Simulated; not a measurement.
# Atomic motion in the optical modes of CSeS

CSeS (space group R3m, No. 160). The arrows show how the atoms move in three of the vibrations at the zone centre; half a period later all arrows turn round. Modes computed with PBEsol by linear response (a plane-wave cutoff of 420 eV and 6 × 6 × 6 k-points), at the computed lattice constants.

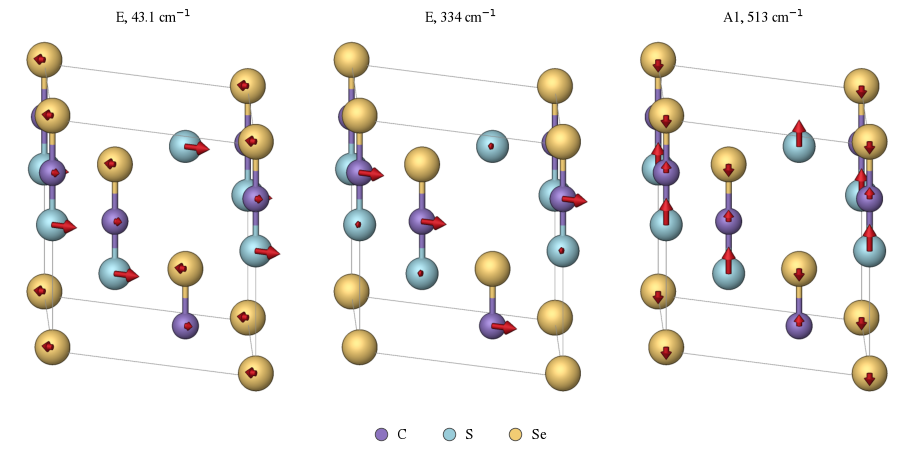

The E mode at 43.1 cm⁻¹ is twofold, so the motion can also point elsewhere; in it S has 65 % of the kinetic energy. It is seen in Raman scattering. The E mode at 334 cm⁻¹ is twofold, so the motion can also point elsewhere; in it C has 88 % of the kinetic energy. It is active in infrared absorption and Raman scattering. The A1 mode at 513 cm⁻¹: S has 62 % of the kinetic energy. It is seen in Raman scattering.

Away from the zone centre this structure has imaginary frequencies with PBEsol, so it isn't stable at this level.

The structure was drawn up for calculations; no measured crystal of this kind stands behind it.

Run time: 3 min on 4 threads of Arm Neoverse V1, shared host (DFPT phonons and Raman tensors, PBEsol, CSeS, 3 atoms, k-mesh 6×6×6, cutoff 420 eV).
